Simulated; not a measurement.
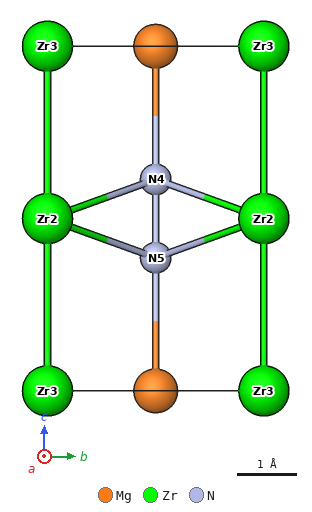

This is the input geometry for a relaxation of crystalline MgZr₂N₂ (a generated structure, set up in P4/mmm). Style: ball-and-stick. Shown: the cell of the calculation, along the a axis.

Computed with an electronic-structure code, DFT PBE, scalar-relativistic, plane waves, PAW.

The input:
```yaml
crystal:
  lattice:
    - [3.6955630508, 0.0, 0.0]
    - [0.0, 3.6955630508, 0.0]
    - [0.0, 0.0, 5.8851053647]
  atoms:
    - { symbol: Mg, position: [0.5, 0.5, 0.0] }
    - { symbol: Zr, position: [0.0, 0.0, 0.5] }
    - { symbol: Zr, position: [0.0, 0.0, 0.0] }
    - { symbol: "N", position: [0.5, 0.5, 0.6135689295] }
    - { symbol: "N", position: [0.5, 0.5, 0.3864310705] }
basis:
  ecutwfc: 420
kpoints:
  mp_grid: { grid: [10, 10, 6] }
hamiltonian:
  xc: pbe
scf:
  occupations: { method: gaussian, width: 0.1 }
output:
  forces: true
  stress: true
  eigenvalues: true
relax:
  adjacent_minimum: "off"
  f_tol: 0.01
  max_steps: 80
  cell: { stress_tol: 0.05 }
```

Launched with:
```bash
dft run input.yaml --threads 1 --pin off --max-ram 2560MiB --backend cpu --events-out ev --progress --plain --runs-dir out
```

**Where does the relaxation end?**

No atom moves by more than 0.005 Å relative to the cell. The drawn cell changes at constant volume: a = b 3.696 → 3.705 Å (+0.3 %), c 5.885 → 5.856 Å (−0.5 %). Some distances before and after: Mg1–N4 2.274 → 2.259 Å, Zr2–Zr3 2.943 → 2.928 Å, Mg1–Zr3 2.613 → 2.620 Å, Zr2–N4 2.697 → 2.704 Å. The space group stays P4/mmm (No. 123). Over 4 accepted moves (7 points after the start) the energy falls by 0.3 meV per atom. The largest force component goes from 0.085 to 0.0018 eV/Å. The pressure goes from 0.10 to 0.00 GPa. The line search rejected the trial step at point 5 of the run, counted from 0. At 2 points the geometry stayed and the basis and grid were re-selected for the new cell (energy shift of less than 0.05 meV per atom at most each time). The run took 64 s on 1 thread of Intel(R) Xeon(R) Platinum 8488C (Sapphire Rapids), on a shared host, peak memory 0.5 GiB.

Final geometry:

```
CELL_PARAMETERS angstrom
3.70525 0.00000 0.00000
0.00000 3.70525 0.00000
0.00000 0.00000 5.85554
ATOMIC_POSITIONS crystal
Mg 0.50000 0.50000 0.00000
Zr 0.00000 0.00000 0.50000
Zr 0.00000 0.00000 0.00000
N 0.50000 0.50000 0.61416
N 0.50000 0.50000 0.38584
```
